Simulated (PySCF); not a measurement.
# Core-level calculation of C3H5ClOSi

System: C3H5ClOSi, SMILES C=C(C=O)[SiH2]Cl.
Method: delta-SCF UKS SCAN, def2-TZVP on the ionised atom, pcseg-1 elsewhere, spin-free X2C (PySCF 2.14.0).

Figures and captions count atoms from 1; the log counts them from 0 in places.

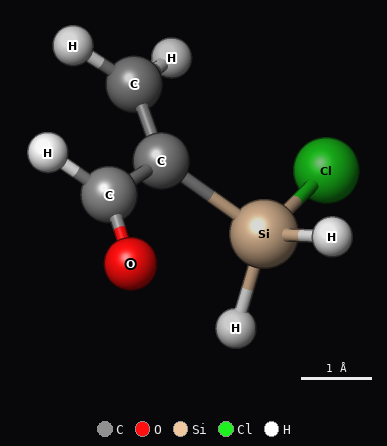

*The structure (ball-and-stick view, seen at a tilt).*

## The input
```
{"job": {"kind": "xps", "basis": "def2-TZVP"}, "charge": 0, "multiplicity": 1}
C     -0.606038    -0.745062     1.262159
C     -0.308448    -0.042579     0.158853
C     -1.362222     0.697306    -0.558011
O     -1.133651     1.352679    -1.547350
Si     1.403667     0.110396    -0.608369
Cl     2.679727    -1.044647     0.556112
H     -1.632976    -0.782955     1.646776
H      0.158314    -1.301539     1.813591
H     -2.398564     0.619499    -0.139404
H      1.893083     1.512546    -0.573079
H      1.423349    -0.433578    -1.990497
```

The first line tells a small driver script what to run in PySCF; the rest is the geometry in Å.

Machine: 1 CPU thread, shared host.

Launched with:
```bash
OMP_NUM_THREADS=1 python <driver script> task.json out
```

## What the program printed
```
ground state, core basis on atom 0 (C), 134 functions
  cycle   1  E = -943.96165979  |g| = 7.09e-01
  cycle   2  E = -943.40138136  |g| = 1.72e+00
  cycle   3  E = -944.05168737  |g| = 2.87e-01
  cycle   4  E = -944.07140079  |g| = 8.99e-02
  cycle   5  E = -944.07295776  |g| = 5.49e-02
  cycle   6  E = -944.07379232  |g| = 1.31e-02
  cycle   7  E = -944.07383647  |g| = 3.99e-03
  cycle   8  E = -944.07383742  |g| = 8.72e-04
  cycle   9  E = -944.07383823  |g| = 2.77e-04
  E(ground) = -944.11883893 Eh
hole in C 1s of atom 0
  cycle   1  E = -932.77793662  |g| = 1.47e+00
[... 119 cycles left out ...]
  cycle   2  E = -934.22040460  |g| = 1.75e+00
  cycle   3  E = -935.28308190  |g| = 1.42e+00
  cycle   4  E = -936.36734183  |g| = 3.71e-01
  cycle   5  E = -936.40346117  |g| = 2.93e-01
  cycle   6  E = -936.45418313  |g| = 9.90e-02
  cycle   7  E = -936.45735334  |g| = 5.80e-02
  cycle   8  E = -936.45908995  |g| = 1.29e-02
  cycle   9  E = -936.45918143  |g| = 4.92e-03
  cycle  10  E = -936.45919191  |g| = 1.58e-03
  cycle  11  E = -936.45919157  |g| = 2.19e-04
  E(ion) = -936.49719319 Eh   <S^2> = 0.7515   hole on atom = 1.001   binding energy = 207.201 eV
  2p3/2 = 206.619 eV   2p1/2 = 208.240 eV
```

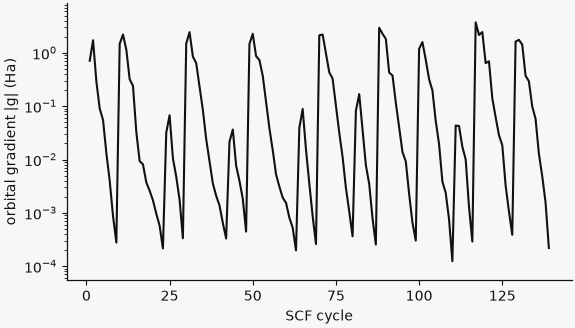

*Convergence of the self-consistent field: orbital gradient |g| against the SCF cycle.*

All cycles printed in the log are drawn one after another.

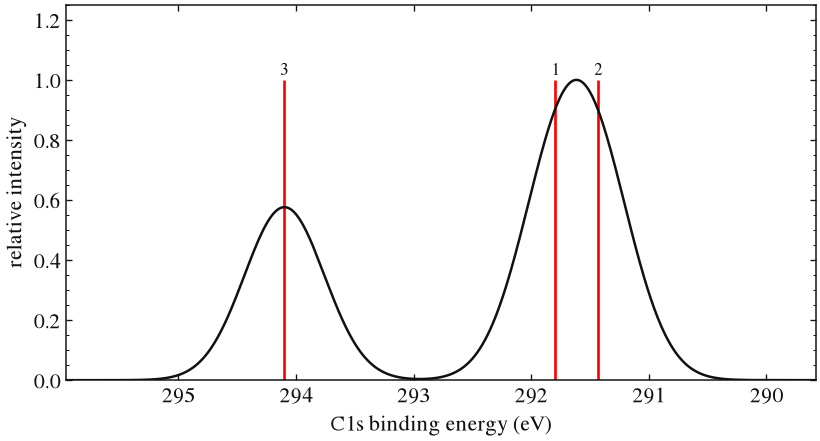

*C1s binding energies by ΔSCF of the atoms computed, labelled by atom number, with a Gaussian envelope of 0.8 eV full width.*

They run from 291.43 eV (atom 2) to 294.10 eV (atom 3).

## Results in brief

```csv
quantity,value
outcome,converged
wall time,33 s
peak memory,0.55 GiB
```

Hardware: one thread of Intel Xeon 6975P-C. The machine was shared with other jobs.
